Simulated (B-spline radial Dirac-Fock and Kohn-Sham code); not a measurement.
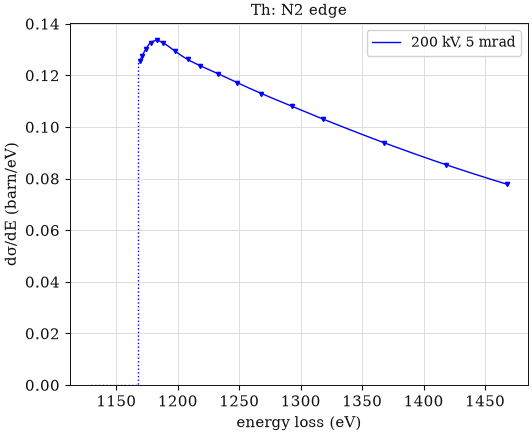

**Figure.** Energy-differential cross section of an inner-shell edge in electron energy loss, for the beam voltage and collection angle in the key. Species: atomic Th, N2 (4p1/2) edge at 1168.0 eV. The calculation used the first Born approximation on oscillator strengths in a Dirac–Hartree–Slater potential with a Latter tail, continuum alone (no white lines or fine structure) (a radial B-spline solver).

The spectrum shows a delayed maximum about 15 eV above the edge: 0.13 b/eV just above threshold, 0.13 b/eV at most and 0.078 b/eV 300 eV higher, for 200 kV, 5 mrad. Integrated over the first 100 eV that is 12.4 b.
